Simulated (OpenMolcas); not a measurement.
# Run report: CuN$_{4}$H$_{12}$ (charge +2), single-point calculation (part 1 of 2)

CuN$_{4}$H$_{12}$, charge +2, multiplicity 2, computed with CASPT2/ANO-R1, sfX2C (OpenMolcas 26.06).

The geometry comes from this level: GFN2-xTB.

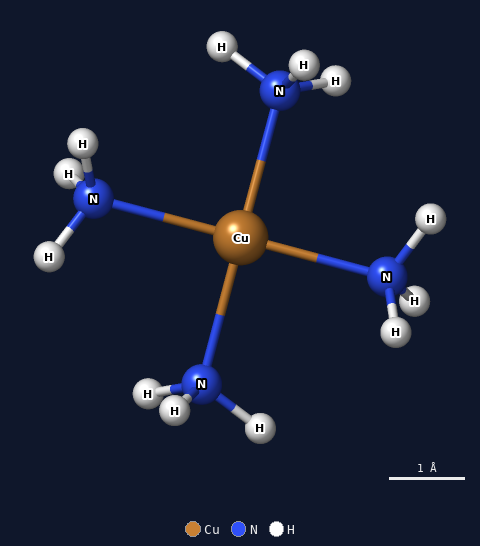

**Figure 1.** The structure as given in the input (ball-and-stick view, seen at a tilt). Sticks mark near contacts. Bond lengths as drawn: Cu–N 2.04 Å and H–N 1.02 Å.

### The input
```
&GATEWAY
BasisSet
Cu.ANO-R1....
Cu1 -0.000330 0.000340 -0.001830 angstrom
End of Basis
BasisSet
N.ANO-R1....
N2 2.031530 0.005920 -0.190560 angstrom
N6 -0.005160 2.038450 0.098490 angstrom
N10 -2.039600 -0.010220 -0.059330 angstrom
N14 0.012550 -2.034320 0.149840 angstrom
End of Basis
BasisSet
H.ANO-R1....
H3 2.479230 0.250810 0.689370 angstrom
H4 2.322300 0.680550 -0.893920 angstrom
H5 2.394800 -0.899020 -0.477770 angstrom
H7 -0.279800 2.448400 -0.790710 angstrom
H8 0.907720 2.414400 0.340090 angstrom
H9 -0.656720 2.358160 0.810390 angstrom
H11 -2.374400 -0.703990 -0.723160 angstrom
H12 -2.421180 0.886660 -0.347990 angstrom
H13 -2.429280 -0.230200 0.854010 angstrom
H15 0.229110 -2.467980 -0.744110 angstrom
H16 -0.881630 -2.404200 0.461490 angstrom
H17 0.710850 -2.333760 0.825710 angstrom
End of Basis
RICD
Finite
RX2C
&SEWARD
&RASSCF
FileOrb=$CurrDir/step2.RasOrb
Spin=2
Nactel=15 0 0
Inactive=26
Ras2=8
OrbListing=Nothing
&CASPT2
Imaginary=0.3
```

Launched with:
```bash
export MOLCAS_MEM=1860
pymolcas step7.input > step7.log
```

### What the program printed
```
--- Start Module: gateway ---

                                              &GATEWAY

                       available to each process: 1.9 GB of memory, 1 thread

++    Symmetry information:
      ---------------------

                    Character Table for C1

                             E
                    a        1  x, y, xy, Rz, z, xz, Ry, yz, Rx, I
--

++    Basis set information:
      ----------------------

      Basis set label: CU.ANO-R...5S3P2D1F.

      Electronic valence basis set:
      ------------------
      Associated Effective Charge  29.000000 au
      Associated Actual Charge     29.000000 au
      Nuclear Model: Finite nucleus - Gaussian distribution
        Gaussian exponent, Xi/bohr**(-2):  2.76660E+08

      Shell  nPrim  nBasis  Cartesian Spherical Contaminant
         s      21       5        X
         p      13       3        X
         d       9       2                 X
         f       5       1                 X

      Basis set label: N.ANO-R...3S2P1D.

      Electronic valence basis set:
      ------------------
      Associated Effective Charge   7.000000 au
      Associated Actual Charge      7.000000 au
      Nuclear Model: Finite nucleus - Gaussian distribution
        Gaussian exponent, Xi/bohr**(-2):  6.28656E+08

      Shell  nPrim  nBasis  Cartesian Spherical Contaminant
         s      13       3        X
         p       8       2        X
         d       4       1                 X

      Basis set label: H.ANO-R...2S1P.

      Electronic valence basis set:
      ------------------
      Associated Effective Charge   1.000000 au
      Associated Actual Charge      1.000000 au
      Nuclear Model: Finite nucleus - Gaussian distribution
        Gaussian exponent, Xi/bohr**(-2):  2.12482E+09

      Shell  nPrim  nBasis  Cartesian Spherical Contaminant
         s       7       2        X
         p       4       1        X
--

++    Molecular structure info:
      -------------------------

                    ************************************************
                    **** Cartesian Coordinates / bohr, angstrom ****
                    ************************************************

     Center  Label                x              y              z                     x              y              z
        1      CU1             -0.000624       0.000643      -0.003458             -0.000330       0.000340      -0.001830
        2      N2               3.839035       0.011187      -0.360106              2.031530       0.005920      -0.190560
        3      N6              -0.009751       3.852112       0.186119             -0.005160       2.038450       0.098490
        4      N10             -3.854285      -0.019313      -0.112117             -2.039600      -0.010220      -0.059330
        5      N14              0.023716      -3.844308       0.283157              0.012550      -2.034320       0.149840
        6      H3               4.685066       0.473962       1.302720              2.479230       0.250810       0.689370
        7      H4               4.388511       1.286053      -1.689264              2.322300       0.680550      -0.893920
        8      H5               4.525516      -1.698902      -0.902854              2.394800      -0.899020      -0.477770
        9      H7              -0.528745       4.626805      -1.494225             -0.279800       2.448400      -0.790710
       10      H8               1.715342       4.562555       0.642677              0.907720       2.414400       0.340090
       11      H9              -1.241021       4.456277       1.531415             -0.656720       2.358160       0.810390
       12      H11             -4.486966      -1.330348      -1.366574             -2.374400      -0.703990      -0.723160
       13      H12             -4.575367       1.675545      -0.657606             -2.421180       0.886660      -0.347990
       14      H13             -4.590674      -0.435015       1.613845             -2.429280      -0.230200       0.854010
       15      H15              0.432955      -4.663806      -1.406164              0.229110      -2.467980      -0.744110
       16      H16             -1.666039      -4.543280       0.872090             -0.881630      -2.404200       0.461490
       17      H17              1.343312      -4.410167       1.560366              0.710850      -2.333760       0.825710

                    *************************************************
                    **** InterNuclear Distances / bohr, angstrom ****
                    *************************************************

     Atom centers         bohr        angstrom
   10 H8        3 N6      1.920708        1.016395
   13 H12       4 N10     1.920953        1.016524
    8 H5        2 N2      1.920998        1.016549
   16 H16       5 N14     1.921113        1.016609
   11 H9        3 N6      1.921162        1.016635
   12 H11       4 N10     1.921656        1.016896
   15 H15       5 N14
   17 H17       5 N14
    9 H7        3 N6      1.921734        1.016938
    7 H4        2 N2      1.921944        1.017049
   14 H13       4 N10     1.921984        1.017070
    6 H3        2 N2      1.922218        1.017194
   11 H9       10 H8      3.088889        1.634570
   13 H12      12 H11     3.089635        1.634964
    8 H5        7 H4      3.089849        1.635078
   17 H17      16 H16     3.089925        1.635118
   10 H8        9 H7      3.099421        1.640143
   16 H16      15 H15     3.100120        1.640513
    8 H5        6 H3      3.100218        1.640565
   14 H13      13 H12     3.100675        1.640806
   11 H9        9 H7      3.113024        1.647341
   17 H17      15 H15     3.113420        1.647551
   14 H13      12 H11     3.113724        1.647712
    7 H4        6 H3      3.114387        1.648063
    4 N10       1 CU1     3.855245        2.040108
    5 N14       1 CU1     3.855695        2.040346
    3 N6        1 CU1     3.856143        2.040583
    2 N2        1 CU1     3.856201        2.040614
   16 H16      12 H11     4.826196        2.553913
   10 H8        7 H4      4.829000        2.555397
   17 H17       8 H5      4.852303        2.567728
   13 H12      11 H9      4.862319        2.573028
   17 H17       1 CU1     4.868978        2.576552
   11 H9        1 CU1     4.873099        2.578733
   12 H11       1 CU1     4.874104        2.579265
    7 H4        1 CU1     4.874292        2.579364
   14 H13       1 CU1     4.886106        2.585616
    6 H3        1 CU1     4.887312        2.586254
    9 H7        1 CU1     4.889037        2.587167
   15 H15       1 CU1     4.890057        2.587707
   13 H12       1 CU1     4.915433        2.601135
   10 H8        1 CU1     4.916612        2.601759
    8 H5        1 CU1     4.917652        2.602310
   16 H16       1 CU1     4.918071        2.602531
   13 H12       9 H7      5.077895        2.687106
   15 H15       8 H5      5.078684        2.687524
   10 H8        6 H3      5.096225        2.696806
   16 H16      14 H13     5.097208        2.697326
   16 H16       4 N10     5.120875        2.709850
   10 H8        2 N2      5.121581        2.710224
    8 H5        5 N14     5.125972        2.712548
   13 H12       3 N6      5.127784        2.713506
   12 H11       5 N14     5.421057        2.868700
    7 H4        3 N6      5.426456        2.871557
   17 H17       2 N2      5.428188        2.872473
   11 H9        4 N10     5.437026        2.877150
    5 N14       4 N10     5.461293        2.889992
    5 N14       2 N2      5.462169        2.890455
    4 N10       3 N6      5.464186        2.891522
    3 N6        2 N2      5.464817        2.891857
--

            Nuclear Potential Energy            422.66508923 au

--- Stop Module: gateway /rc=_RC_ALL_IS_WELL_ ---
--- Module gateway spent 1 second ---

--- Start Module: seward ---

                                              &SEWARD

                       available to each process: 1.9 GB of memory, 1 thread

               SEWARD will generate:
                  Multipole Moment integrals up to order  2
                  Kinetic Energy integrals
                  Nuclear Attraction integrals (finite nuclei - Gaussian type)
                  One-Electron Hamiltonian integrals
                  Velocity integrals
                  Relativistic X2C integrals
                  Orbital angular momentum around ( -0.0004   0.0003  -0.0019 )
                  Velocity quadrupole around ( -0.0004   0.0003  -0.0019 )
                  Atomic mean-field integrals
                  RI decomposed two-electron repulsion integrals stored Cholesky style
                   - acCD auxiliary basis
                   - CD Threshold:   1.00E-04

                   Integrals are discarded if absolute value <: 1.00E-14
                   Integral cutoff threshold is set to       <: 1.00E-16

            Nuclear Potential Energy            422.66508923 au

      Basis set specifications :
      Symmetry species         a
      Basis functions          147

--- Stop Module: seward /rc=_RC_ALL_IS_WELL_ ---
--- Module seward spent 9 seconds ---

--- Start Module: rasscf ---

                                              &RASSCF

                       available to each process: 1.9 GB of memory, 1 thread

      Header of the ONEINT file:
      --------------------------

      OrdInt status: non-squared

      Cartesian coordinates in angstrom:
      -----------------------------------------------------
      No.  Label        X            Y            Z
      -----------------------------------------------------
       1   CU1       -0.00033000   0.00034000  -0.00183000
       2   N2         2.03153000   0.00592000  -0.19056000
       3   N6        -0.00516000   2.03845000   0.09849000
       4   N10       -2.03960000  -0.01022000  -0.05933000
       5   N14        0.01255000  -2.03432000   0.14984000
       6   H3         2.47923000   0.25081000   0.68937000
       7   H4         2.32230000   0.68055000  -0.89392000
       8   H5         2.39480000  -0.89902000  -0.47777000
       9   H7        -0.27980000   2.44840000  -0.79071000
      10   H8         0.90772000   2.41440000   0.34009000
      11   H9        -0.65672000   2.35816000   0.81039000
      12   H11       -2.37440000  -0.70399000  -0.72316000
      13   H12       -2.42118000   0.88666000  -0.34799000
      14   H13       -2.42928000  -0.23020000   0.85401000
      15   H15        0.22911000  -2.46798000  -0.74411000
      16   H16       -0.88163000  -2.40420000   0.46149000
      17   H17        0.71085000  -2.33376000   0.82571000
      -----------------------------------------------------
      Nuclear repulsion energy =  422.66508923

++    Wave function specifications:
      -----------------------------

      Number of closed shell electrons          52
      Number of electrons in active shells      15
      Max number of holes in RAS1 space          0
      Max nr of electrons in RAS3 space          0
      Number of inactive orbitals               26
      Number of active orbitals                  8
      Number of secondary orbitals             113
      Spin quantum number                      0.5
      State symmetry                             1
--

++    Orbital specifications:
      -----------------------

      Symmetry species                           1
                                                 a
      Frozen orbitals                            0
      Inactive orbitals                         26
      Active orbitals                            8
      RAS1 orbitals                              0
      RAS2 orbitals                              8
      RAS3 orbitals                              0
      Secondary orbitals                       113
      Deleted orbitals                           0
      Number of basis functions                147
--

++    CI expansion specifications:
      ----------------------------

      Number of CSFs                             8
      Number of determinants                     8
      Number of root(s) required                 1
      Root chosen for geometry opt.              1
      CI root used                               1

      highest root included in the CI            1
      max. size of the explicit Hamiltonian      8
--

++    Optimization specifications:
      ----------------------------

      RASSCF algorithm: LK RI/DF
      Maximum number of macro iterations       200
      Maximum number of SX iterations          100
      Threshold for RASSCF energy            1.000E-08
      Threshold for max MO rotation          1.000E-01
      Threshold for max BLB element          1.000E-04
      Level shift parameter                  5.000E-01
      Make Quasi-Newton update
--

      The MO-coefficients are taken from the file:
      step2.RasOrb
      Title: RASSCF average (pseudo-natural) orbitals

      Total molecular charge    2.00

      ************************************************************************************************************************
      *                                            Wave function control section                                             *
      ************************************************************************************************************************

                                         RASSCF iterations: Energy and convergence statistics
                                         ----------------------------------------------------
```

The OpenMolcas run behind this (17 atoms in its input) needed 34 s of wall time on one thread of Arm Neoverse V2. The host was shared with other jobs.
